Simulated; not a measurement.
# The crystal structure of AlGaN₂

AlGaN₂ in the orthorhombic space group Ima2; a = 6.268 Å, b = 6.268 Å and c = 8.872 Å. The picture shows the structure after relaxing cell and atoms with r²SCAN.

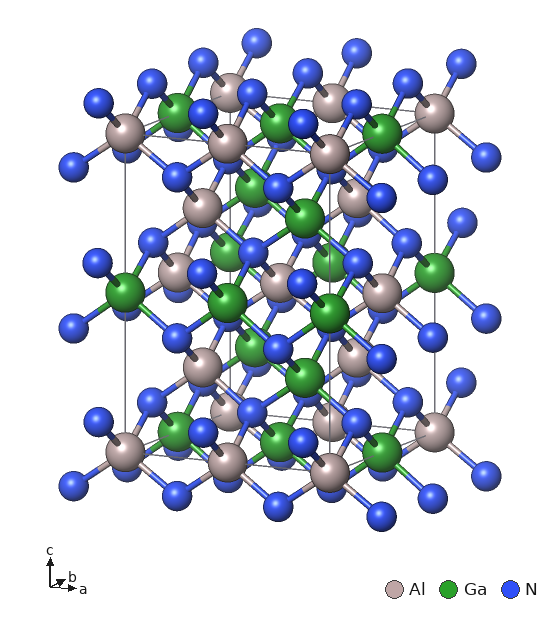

Thin lines mark the conventional cell. Atoms beyond the cell are drawn where they complete the neighbours of those inside.

Each Al has four N neighbours, 1.88–1.91 Å away, at the corners of a tetrahedron. Around each Ga lie four N, at the corners of a tetrahedron, 1.93–1.96 Å away. The AlN₄ tetrahedra share corners with one another. The GaN₄ tetrahedra share corners with one another. Taken together, the bonds run through the whole crystal in three dimensions.

The conventional cell holds 8 formula units in 348.6 Å³, which makes a density of 4.75 g/cm³. This arrangement was built for the calculation; it isn't taken from a measured crystal.

The run (cell relaxation, r2SCAN, AlGaN2, 16 atoms, k-mesh 4×4×4, cutoff 600 eV) took 96 s on 4 threads of Intel Xeon at 2.50GHz (Skylake/Cascade Lake), shared host.
